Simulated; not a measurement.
A series of calculations on CH$_{4}$BNO

**1. Relaxation**

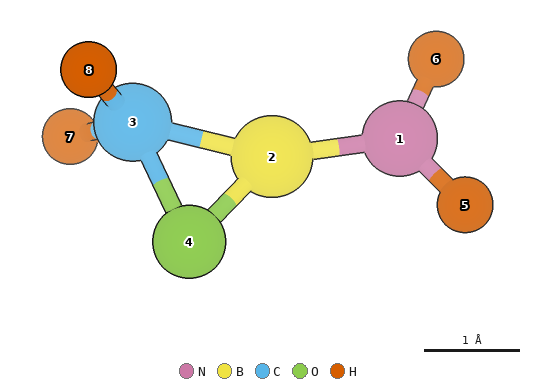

This is the input geometry for a relaxation of CH₄BNO. Style: ball-and-stick. Shown at a tilt.

The run was meant to prepare an end point of a later path (torsion) calculation, from a guessed geometry; whether the relaxed structure still is that end point isn't judged here.

The calculation used RKS B3LYP-D4/6-31G*.

Input file:
```yaml
crystal:
  periodic: [false, false, false]
  atoms:
    - { symbol: "N", position_ang: [-0.87555, 1.20762, -0.28033] }
    - { symbol: B, position_ang: [-0.09731, 0.07228, -0.19919] }
    - { symbol: C, position_ang: [0.76194, -0.97183, 0.47379] }
    - { symbol: O, position_ang: [0.39369, -0.9265, -0.94653] }
    - { symbol: H, position_ang: [-1.28154, 1.5196, -1.14484] }
    - { symbol: H, position_ang: [-1.08413, 1.7969, 0.5038] }
    - { symbol: H, position_ang: [0.35365, -1.84354, 0.97225] }
    - { symbol: H, position_ang: [1.82926, -0.85452, 0.62104] }
basis:
  gaussian: { orbitals: "6-31G*" }
hamiltonian:
  xc: b3lyp
  dispersion: d4
relax:
  f_tol: 0.015
  max_steps: 40
```

Command:
```bash
dft run input.yaml --threads 1 --pin off --max-ram 2048MiB --backend cpu --events-out ev --progress --plain --runs-dir out
```

Q: Where does the relaxation end?

A: The energy falls by 4.04 kJ/mol in 5 geometry steps. The largest force component goes from 1.5 to 0.0047 eV/Å. The atom that moves furthest after the best rigid fit is O4 (0.040 Å). By element the largest moves are O 0.040 Å, H 0.018 Å, C 0.014 Å, B 0.011 Å, N 0.007 Å. Some distances before and after: C3–O4 1.468 → 1.519 Å, B2–O4 1.341 → 1.353 Å, N1–B2 1.379 → 1.390 Å, C3–H7 1.084 → 1.090 Å. Among the angles between lasting bonds that change: N1–B2–O4 141.9° → 139.4°, C3–B2–O4 61.6° → 63.7°.

History of the run:

```json
{"step": "0", "E − E(0), kJ/mol": "0.00", "largest force component, eV/Å": "1.4714"}
{"step": "1", "E − E(0), kJ/mol": "-2.86", "largest force component, eV/Å": "0.7511"}
{"step": "2", "E − E(0), kJ/mol": "-3.92", "largest force component, eV/Å": "0.1740"}
{"step": "3", "E − E(0), kJ/mol": "-4.03", "largest force component, eV/Å": "0.0609"}
{"step": "4", "E − E(0), kJ/mol": "-4.03", "largest force component, eV/Å": "0.0508"}
{"step": "5", "E − E(0), kJ/mol": "-4.04", "largest force component, eV/Å": "0.0047"}
```

Final geometry:

```xyz
8

N    -0.8784    1.2133   -0.2838
B    -0.0923    0.0708   -0.1900
C     0.7689   -0.9787    0.4844
O     0.3812   -0.9178   -0.9835
H    -1.2896    1.5205   -1.1543
H    -1.0851    1.8024    0.5078
H     0.3531   -1.8532    0.9856
H     1.8422   -0.8573    0.6336
```

**2. Relaxation**

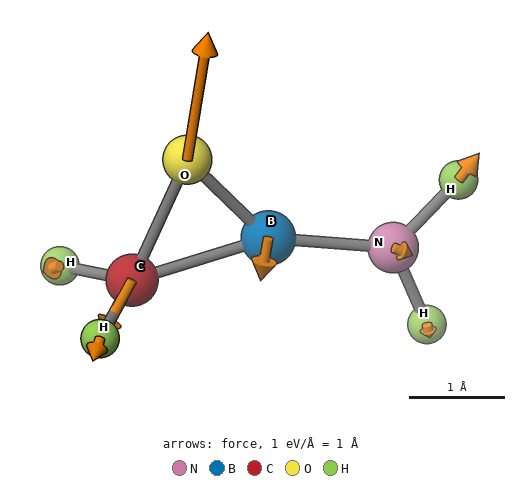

Starting geometry of CH4BNO with the computed forces as orange arrows. The picture is a ball-and-stick view, seen at a tilt.

The run was meant to prepare an end point of a later path (torsion) calculation, from a guessed geometry; whether the relaxed structure still is that end point isn't judged here.

The calculation used an electronic-structure code, RKS B3LYP-D4/6-31G*. (no spin polarisation; force threshold 0.015 eV/Å; at most 40 steps)

Question: Is this structure relaxed? If not, where do the atoms go?

Answer: It isn't relaxed: the largest force vector, on the O atom, is 1.49 eV/Å. The final displacements follow the starting forces only in part (cosine between the two patterns 0.76). After 4 geometry steps the energy has fallen by 0.041 eV. The largest force component goes from 1.5 to 0.015 eV/Å. The O atom moves most after the best rigid fit: 0.041 Å. By element the largest moves are O 0.041 Å, H 0.022 Å, C 0.015 Å, B 0.014 Å, N 0.010 Å. Near-neighbour distances that change, for instance: C–O 1.468 → 1.519 Å, B–O 1.341 → 1.353 Å, B–N 1.379 → 1.390 Å, C–H 1.084 → 1.090 Å. Among the angles between lasting bonds that change: N–B–O 141.9° → 139.4°, C–B–O 61.6° → 63.7°. Cost: 22 s on 1 thread of Intel(R) Xeon(R) Processor @ 2.70GHz, on a shared host, peak memory 0.17 GiB.

**3. Path**

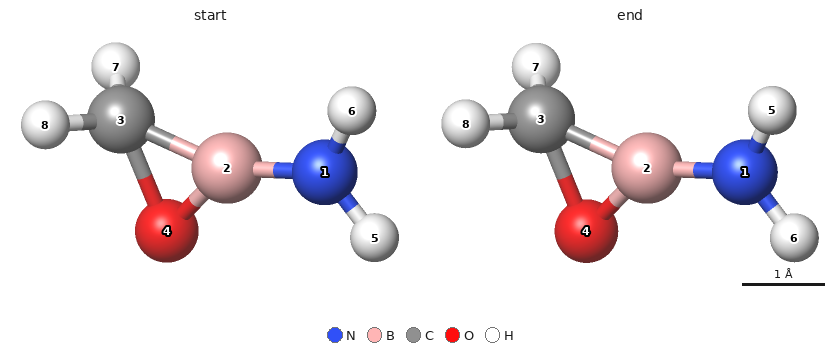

The two relaxed end points of a path for CH$_{4}$BNO. Style: ball-and-stick. Shown at a tilt.

Method: RKS B3LYP-D4/6-31G*.

Input file:
```yaml
crystal:
  periodic: [false, false, false]
  atoms:
    - { symbol: "N", position_ang: [-0.878418, 1.213331, -0.283839] }
    - { symbol: B, position_ang: [-0.09231, 0.070756, -0.189958] }
    - { symbol: C, position_ang: [0.768946, -0.978718, 0.484388] }
    - { symbol: O, position_ang: [0.381224, -0.917816, -0.983445] }
    - { symbol: H, position_ang: [-1.289644, 1.520523, -1.154297] }
    - { symbol: H, position_ang: [-1.085063, 1.802427, 0.50783] }
    - { symbol: H, position_ang: [0.353068, -1.85318, 0.985656] }
    - { symbol: H, position_ang: [1.842207, -0.857313, 0.633655] }
basis:
  gaussian: { orbitals: "6-31G*" }
hamiltonian:
  xc: b3lyp
  dispersion: d4
neb:
  order_check: false
  images: 7
  f_tol: 0.03
  max_iterations: 53
  initial_path: idpp
  final_atoms:
    - { symbol: "N", position_ang: [-0.87822668, 1.21331642, -0.28382483] }
    - { symbol: B, position_ang: [-0.09232913, 0.07061467, -0.19057848] }
    - { symbol: C, position_ang: [0.76888319, -0.97863483, 0.48457544] }
    - { symbol: O, position_ang: [0.3816661, -0.91827293, -0.98338828] }
    - { symbol: H, position_ang: [-1.08533196, 1.8022602, 0.50784317] }
    - { symbol: H, position_ang: [-1.2898984, 1.52141775, -1.15379462] }
    - { symbol: H, position_ang: [0.3530301, -1.85337223, 0.98547582] }
    - { symbol: H, position_ang: [1.84221677, -0.85731906, 0.63368178] }
```

Command:
```bash
dft run input.yaml --threads 1 --pin off --max-ram 2048MiB --backend cpu --events-out ev --progress --plain --runs-dir out
```

### Predict the minimum-energy path and its barrier.

The barrier is about 16.1 kcal/mol in both directions, with image 4 at the top; the ends have the same energy. The motion is a rotation about the N1–B2 bond by about 180°. No bond forms or breaks between the ends. Among the angles between lasting bonds that change up to the highest image: B2–N1–H5 122.6° → 111.4°, H5–N1–H6 114.5° → 105.8°. The band is converged. At the top, the vibrational analysis gives one imaginary mode (441i cm⁻¹), as a transition state must have.

Energies of the converged images:

| image | path (Å) | E (kcal/mol) |
| --- | --- | --- |
| 0 | 0.00 | 0.0 |
| 1 | 0.42 | 2.3 |
| 2 | 0.84 | 8.1 |
| 3 | 1.26 | 13.8 |
| 4 | 1.68 | 16.1 |
| 5 | 2.11 | 13.8 |
| 6 | 2.53 | 8.1 |
| 7 | 2.95 | 2.3 |
| 8 | 3.37 | 0.0 |

The geometry at the top of the path:

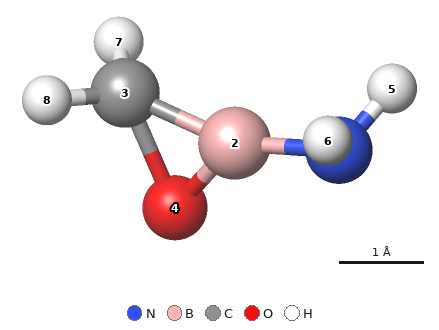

Cost: 5.4 min on 1 thread of Intel(R) Xeon(R) Processor @ 2.70GHz, with other jobs on the host, peak memory 0.14 GiB.
